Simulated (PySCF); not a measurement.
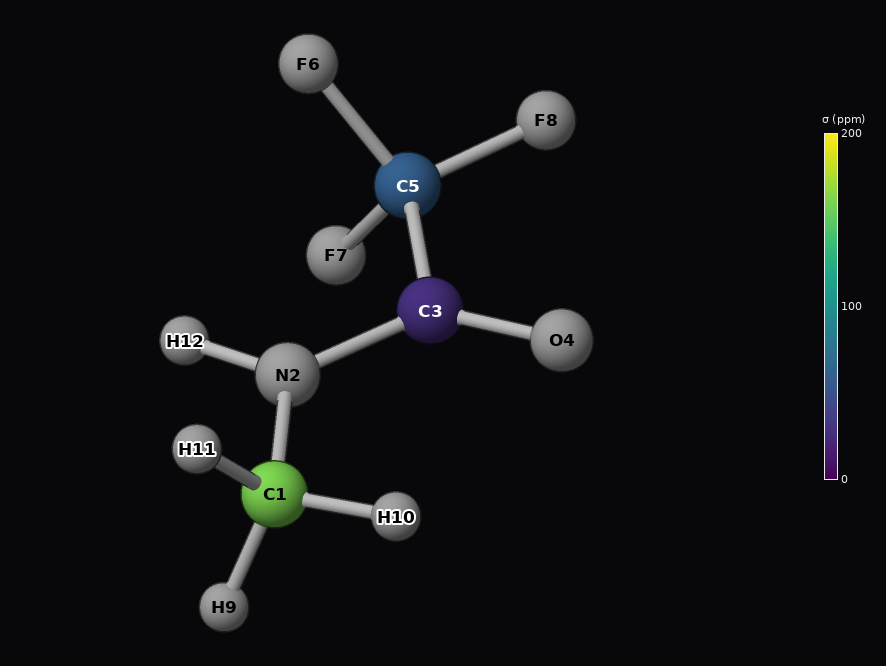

Atoms are coloured by their isotropic NMR shieldings (C only, the others grey). Computed geometry: GFN2-xTB optimisation. No frequency run is at hand to confirm it as a minimum. Level of theory: GIAO PBE0/pcSseg-1 NMR shielding, non-relativistic, gas phase (PySCF 2.14.0).

Give the isotropic NMR shieldings of the C atoms atom by atom.

| atom | σ (ppm) |
| --- | --- |
| C1 | 160.2 |
| C3 | 27.4 |
| C5 | 60.6 |

Time and hardware: the PBE0/pcSseg-1 NMR shielding run behind this (12 atoms in its input) took 17 s of wall time on one thread (processor not recorded).
